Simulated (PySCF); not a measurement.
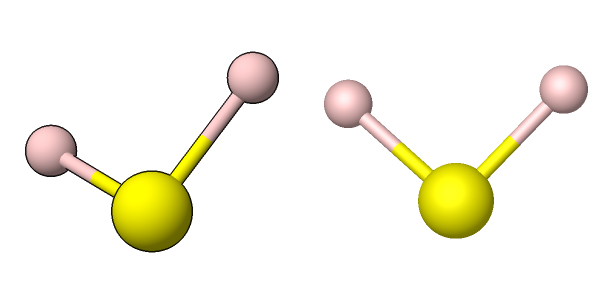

The picture comes from a calculation with PySCF.

Two views of one molecule. Colours: sulfur yellow, hydrogen pink.

Count the atoms of each element.

H₂S, 3 atoms: 2 hydrogen and 1 sulfur.

Count the bonded pairs by element.

2 S–H. Sticks follow a distance rule.

Which point group does it belong to?

C2v.

Run time: the PBE0-D4/def2-TZVP relaxation behind this (3 atoms in its input) took 6.5 s (wall time) on 4 threads of Intel Xeon at 2.5 GHz. The host was shared with other jobs.
